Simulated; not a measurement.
# SnS (puckered layers in the stacking of the orthorhombic crystal): the gap up the ladder of methods, part 2 of 2

Aim: the gap of SnS (puckered layers in the stacking of the orthorhombic crystal) at several levels of theory on one structure, with the time that each takes.

Density functionals, hybrids and G0W0, plane waves, PAW. Known limits of the many-body steps: finite bands, screening cutoff and k mesh; no spin-orbit coupling in G0W0.

So far. Step 3 (PBE+SOC on the 4×6×1 mesh): Over mesh and listed points the gap is 1.036 eV, from k = (0.500, 0.000, 0.000) to k = (0.000, 0.350, 0.000). The least direct gap found is 1.348 eV, at k = (0.450, 0.000, 0.000). On the 4×6×1 mesh alone the same run gives 1.060 eV, so that mesh misses an edge of PBE+SOC: 1.060 − 1.036 = +0.024 eV.

## (5) G0W0@PBE, 6×6×1 mesh, 1339 empty bands, screening to 90 eV

G0W0 replaces the xc potential by a self-energy built once from the orbitals of the start. Levels are corrected in the window of bands that the input names, at points of the mesh.

This step: G0W0 on PBE, plane waves, PAW.

Contents of input.yaml:

```yaml
crystal:
  lattice:
    - [4.2770633389, 0.0, 0.0]
    - [0.0, 4.027955396, 0.0]
    - [0.0, 0.0, 40.1]
  atoms:
    - { symbol: Sn, position: [0.1001419708, 0.25, 0.394526042] }
    - { symbol: Sn, position: [0.6049063369, 0.75, 0.4670840176] }
    - { symbol: S, position: [0.5171980031, 0.75, 0.4024525329] }
    - { symbol: S, position: [0.0182043658, 0.25, 0.4589668621] }
    - { symbol: Sn, position: [0.8998580292, 0.75, 0.605473958] }
    - { symbol: Sn, position: [0.3950936631, 0.25, 0.5329159824] }
    - { symbol: S, position: [0.4828019969, 0.25, 0.5975474671] }
    - { symbol: S, position: [0.9817956342, 0.75, 0.5410331379] }
  periodic: [true, true, false]
kpoints:
  mp_grid: { grid: [6, 6, 1] }
hamiltonian:
  xc: pbe
scf:
  occupations: { method: fixed }
  convergence: { dr2_threshold: 1.0e-10 }
gw:
  n_empty_bands: 1339
  ecut_chi: 90.0
  qp_bands: [v2, c2]
  qp_kpoints: band_edges
  screening: { model: contour_deformation }
```

Run with:

```console
$ dft run input.yaml --threads 3 --pin off --max-ram 92160MiB --backend cuda --events-out ev --progress --plain --runs-dir out --devices 1 --max-vram 13GiB  # rebuilt from the run's record
```

Numbers of over 12 decimals in the logs are rounded to 6 here.

Log:

```text
GPUs: using 1 of 1 available (devices: 1).
[...]
GPU FFT provider: cuFFT
GPU libraries: cuBLAS 13.8.2, cuFFT 12.4.0, cuSOLVER 12.3.4
Crystal: 8 atoms, lattice volume = 690.836 Å³
Basis set: ecut = 420 eV, 13477 PW (Γ)
Bands: 48, of which v1, the nominal top of the filled ones, is band 40 counted from 1 (39 counted from 0)
Symmetry: 4 space group operations
[...]
k-points: 16 of 36
[...]
1    42     -1.9773    -8.6709    -3.5781   -12.4964  0.7437    -1.7281    -1.7299  root
[...]
12    39     -4.8770   -15.4204     0.8320   -14.1616  0.7306    -5.3089    -5.3038  root
    12    40     -4.3684   -15.7267     0.1663   -15.2424  0.7439    -4.6887    -4.6864  root
    12    41     -2.8910    -8.8859    -3.1441   -12.2262  0.7558    -2.6939    -2.6948  root
    12    42     -2.7150    -8.7942    -3.1995   -12.2379  0.7505    -2.4693    -2.4708  root
[key lines of the parts left out:]
SCF converged after 10 iterations
Free energy (F): -27708.527600 eV
Fermi energy:    -4.368401 eV
```

Run time: 4.2 min. Hardware: 1 × NVIDIA H100 80GB HBM3 (shared by 6 runs) with 3 threads of AMD EPYC 7R13 (Zen 3), shared host; peak memory 11 GiB; 6.9 min of CPU time.

This step gave:

* bands summed: 1379
* plane waves in the screening matrix: 1335
* G0W0 gap over the corrected points: 1.592 eV
* k of the valence top: -0.5, 0, 0
* k of the conduction bottom: 0, 0.3333, 0
* starting gap on the mesh: 1.085 eV
* Z at the valence top: 0.7439
* Z at the conduction bottom: 0.7572
* least direct G0W0 gap over the corrected points: 1.992 eV

Over 10 of 16 irreducible mesh points the G0W0 gap is 1.592 eV, from k = (-0.500, 0.000, 0.000) to k = (0.000, 0.333, 0.000). The PBE gap of this run on the mesh is 1.085 eV. The two states that bound the G0W0 gap lie that far apart at the start, so the correction of the gap is 1.592 − 1.085 = +0.507 eV. The program's warnings for this run: eigensolver not converged.

## (6) Gap and time by level

Each gap is the least one over the points named; times are wall times on shared hosts, not benchmarks. A G0W0 time includes the run's own self-consistent start. Runs with listed points see these and the mesh alone, so an edge that moves elsewhere is missed. Rows marked * are further runs, not shown as steps, whose inputs differ from the G0W0 step on the same start in the columns given; solver thresholds can differ too. Symmetry makes (0.500, 0.000, 0.000) and (-0.500, 0.000, 0.000) one point.

```tsv
level	mesh	files, cutoff	bands summed, screening	points	gap (eV)	valence top	conduction bottom	least direct gap (eV)	time
PBE	4×6×1	soft_2 PAW, 420 eV	-	mesh and path	1.059	(0.500, 0.000, 0.000)	(0.000, 0.350, 0.000)	1.395	8.8 s
PBE+SOC	4×6×1	soft_2 PAW, 420 eV	-	mesh and listed points	1.036	(0.500, 0.000, 0.000)	(0.000, 0.350, 0.000)	1.348	9.8 s
HSE06	4×6×1	soft_2 PAW, 420 eV	-	mesh and listed points	1.442	(0.500, 0.000, 0.000)	(0.000, 0.350, 0.000)	1.821	55 s
G0W0@PBE*	6×6×1	soft_2 PAW, 420 eV	594, 50 eV	10 of 16 irreducible mesh points	1.467	(-0.500, 0.000, 0.000)	(0.000, 0.333, 0.000)	1.894	84 s
G0W0@PBE	6×6×1	soft_2 PAW, 420 eV	1379, 90 eV	10 of 16 irreducible mesh points	1.592	(-0.500, 0.000, 0.000)	(0.000, 0.333, 0.000)	1.992	4.2 min
```

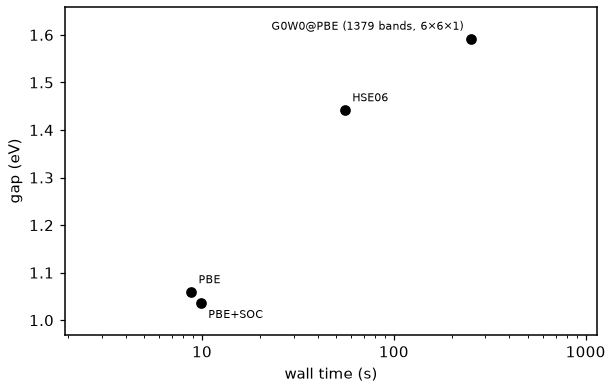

Gap against wall time for the runs shown as steps.

## (7) Outcome

| Item | Value |
| --- | --- |
| PBE, over mesh and path | 1.059 eV |
| PBE+SOC, over mesh and listed points | 1.036 eV |
| HSE06, over mesh and listed points | 1.442 eV |
| G0W0@PBE (1379 bands, 6×6×1), over 10 of 16 irreducible mesh points | 1.592 eV |
| known limits | finite bands, screening cutoff and k mesh; no spin-orbit coupling in G0W0 |

In words: The rows run from 1.036 eV (PBE+SOC) to 1.592 eV (G0W0@PBE (1379 bands, 6×6×1)). They differ in mesh, bands and screening cutoff of G0W0 and the points over which the gap was sought as well as in level, so only pairs that share these are like for like. PBE+SOC against PBE: 1.036 − 1.059 = −0.023 eV, with the same mesh, set of files (read in its fully relativistic form for the spin-orbit run) and cutoff, and both edges at the same k points. The spin-orbit run sees mesh and listed points alone, so its gap is an upper bound: the coupling can move an edge off these points, and the change over the zone, its sign included where it is small, is not known. HSE06 against PBE: 1.442 − 1.059 = +0.383 eV, with the same mesh, files and cutoff, and both edges at the same k points. G0W0@PBE (1379 bands, 6×6×1) moves the gap of its own start on the mesh by 1.592 − 1.085 = +0.507 eV, between the same two levels. Over mesh and path, PBE puts the conduction bottom at k = (0.000, 0.350, 0.000), where no G0W0 correction was computed. The G0W0 gap over the whole zone is therefore not known from this run; at its settings it can only be equal to or under the 1.592 eV found, and no correction is carried over from another point. For the start itself the gap is 1.059 eV over mesh and path and 1.085 eV on the mesh of the G0W0 run, in runs that differ in mesh (4×6×1 and 6×6×1). What spin-orbit coupling does to the G0W0 levels was not computed, so no sum with the G0W0 gap is formed. For G0W0@PBE: from 594 bands and 50 eV to 1379 bands and 90 eV the gap moves by 1.592 − 1.467 = +0.125 eV; bands and screening cutoff rise together, so their parts are not told apart. Two runs can't test a law of convergence, so the limit is not known. For G0W0@PBE (1379 bands, 6×6×1): the program's warnings for this run: eigensolver not converged. The G0W0 runs are scalar-relativistic. No pair of G0W0 runs that differ in the mesh alone is shown (6×6×1 is a supercell whose nearest images lie 24 Å apart), so the error from the mesh is not known here. G0W0 is shown with one set of atomic data (soft_2 PAW), so the error from the files is not known here.

[Paths, hosts, dates, memory and timing lines, banners, echoed tables and standing remarks are left out of the program output.]

[Logs are printed without paths, hosts, clocks, repeated set-up lines and the standing remarks that a program may print on its own settings, such as how far it seeks lower states.]

[Runs of the session that timed out or met a known fault of the program may be left out.]

[Cells called generated may have been cut or substituted from an entry of the Crystallography Open Database or the Materials Project.]

[Hosts, paths, dates, database ids (printed as entryN), source tags and the programs' standing remarks are cut or masked in the printed files.]
